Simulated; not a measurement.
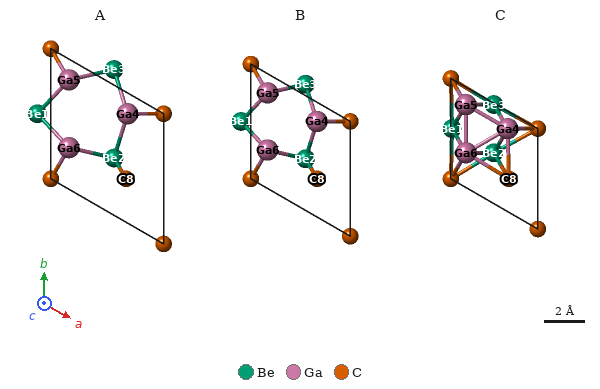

3 geometries from one relaxation of solid Be3Ga3C2 (a generated structure, set up in P-6m2) (coarse preliminary run), in shuffled order. A ball-and-stick model of the cell of the calculation, seen along the c axis.

Computed with DFT PBE, scalar-relativistic, plane waves, PAW. Settings: plane-wave cutoff 420 eV; k-point mesh 6 × 6 × 4; occupations gaussian; smearing width 0.1 eV; no spin polarisation; cell and atoms relaxed; force threshold 0.04 eV/Å; at most 70 steps.

Put them in the order of the run, from the start to the converged end.

C, B, A. They are steps 0, 6, 17, at +737 meV per atom, +227 meV per atom relative to the last. The largest moves relative to the cell, 0.75 Å, are those of Be atoms. By element the largest moves are Be 0.75 Å, Ga 0.15 Å. C stays in place. The volume changes by +11.4 %, with a = b 5.045 → 6.545 Å (+29.7 %), c 4.033 → 2.670 Å (−33.8 %). Some distances before and after: Ga–Ga 2.422 → 3.403 Å, Be–C 2.523 → 3.342 Å, C–Ga 2.523 → 3.273 Å, Be–C 2.520 → 1.802 Å. Near contacts open: Ga–Ga (2.42 → 3.40 Å). Bond angles that change, for instance: Be–Ga–Be 59.3° → 112.1°, Ga–Be–Ga 110.5° → 59.7°, Be–Ga–Be 110.5° → 59.7°. The space group stays P-6m2 (No. 187). After 15 accepted moves (17 points after the start) the energy has fallen by 737 meV per atom. The largest force component goes from 2.2 to 0.018 eV/Å. The pressure goes from 4.69 to 0.16 GPa. The SCF was repeated twice at an unchanged geometry on a basis and grid sized afresh for the cell, which shifted the energy by 54.8 meV per atom at most.

Limits of the set-up: the k-point mesh may be coarse for a cell with partly filled bands.

Cost: the PBE cell relaxation behind this (8 atoms in its input) needed 99 s (wall time) on one thread of Intel Xeon 6975P-C (Granite Rapids). Command: `dft run input.yaml --threads 1 --pin off --max-ram 2560MiB --backend cpu --events-out ev --progress --plain --runs-dir out`. The host was shared, so the time is rough. The program was a development build.
